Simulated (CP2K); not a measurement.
# C 1s spectrum of acetamide

Acetamide (C₂H₅NO) as a free molecule: its C 1s excitations, computed by linear-response time-dependent DFT in CP2K (PBE with 45 % exact exchange, aug-cc-pVDZ basis) at a relaxed geometry; the core level is corrected by the GW2X method. Each line is drawn as a Gaussian of 0.4 eV full width. Dashed lines mark the ionisation thresholds.

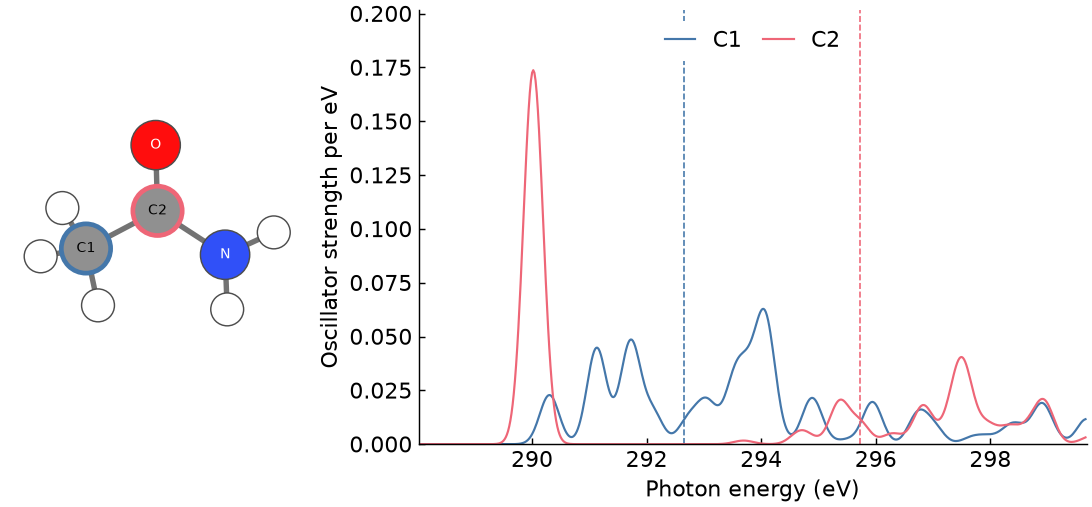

## Exercises

1. Which C atom has its first maximum at the lowest photon energy?
2. How far apart are the first maxima of C2 and C1?

## Answers

1. C2 (bonded to C, N and O), at 290.0 eV.
2. 0.3 eV.

The level of C2 is the deepest: its ionisation energy, 295.7 eV, exceeds that of C1 by 3.1 eV. Against measured spectra such C 1s lines come out up to 2.5 eV too high, by how much varies from molecule to molecule. Vibrations aren't included. Lines above the threshold stand for a continuum and depend on the basis set.

Cost of the run (CP2K, core-level spectrum, PBEh(45%), all-electron, C2H5NO, 9 atoms, basis aug-cc-pVDZ): 32 s of wall time on 2 threads of Arm Neoverse N1, shared host.
